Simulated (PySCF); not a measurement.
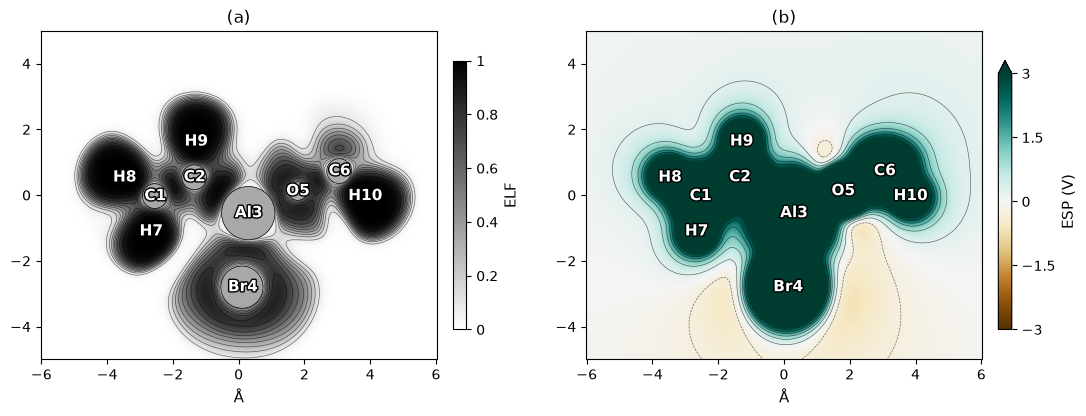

The picture shows: C$_{3}$H$_{6}$AlBrO (SMILES C=[CH][Al]([Br])[O]C). (a) ELF; (b) electrostatic potential on the plane of atoms C2, Al3 and Br4. Grey discs cover the atomic cores in the ELF map.

Geometry: GFN2-xTB.

Method: PySCF, CAM-B3LYP/def2-SVPD, SCF density, gas phase.

```xyz
12

C     2.8653    0.2194    0.4471
C     1.5849    0.5690    0.5279
Al    0.1777   -0.5535   -0.2780
Br    0.7893   -2.3913   -1.4415
O    -1.4214   -0.2043   -0.1262
C    -2.7735    0.1219    0.0342
H     3.1780   -0.6814   -0.0647
H     3.6643    0.8059    0.8820
H     1.3284    1.4857    1.0558
H    -3.3994   -0.6638   -0.3936
H    -3.0047    0.2260    1.0964
H    -2.9877    1.0656   -0.4712
```

Q: What do the fields say about this system?

A: Atoms in the plane: C, Al, Br, O and H. C–C (1.33 Å): the ELF peaks at about 0.95 between the atoms (a multiple bond). C–O (1.40 Å): the ELF peaks at about 0.90 between the atoms, as expected for a polar covalent bond. Al–O (1.64 Å): the ELF peaks at about 0.85 in the valence shell of O, 0.6 Å from its nucleus, and is about 0.30 at the midpoint. C–Al (1.97 Å): the ELF peaks at about 0.95 between the atoms, as expected for a shared but strongly polarised pair. Al–Br (2.26 Å): the ELF peaks at about 0.85 in the valence shell of Br, 1.1 Å from its nucleus, and is about 0.85 at the midpoint. The ELF also peaks beside Br4 and O5, away from the bonds: lone-pair regions. Outside the dense part of the molecule the potential is most negative (−0.7 V) near Br4.

Cost: the TDDFT CAM-B3LYP/def2-SVPD run behind this (12 atoms in its input) needed 49 s of wall time on one thread of Arm Neoverse V2, with a peak memory of 0.9 GiB. The host was shared with other jobs, which can slow a run.
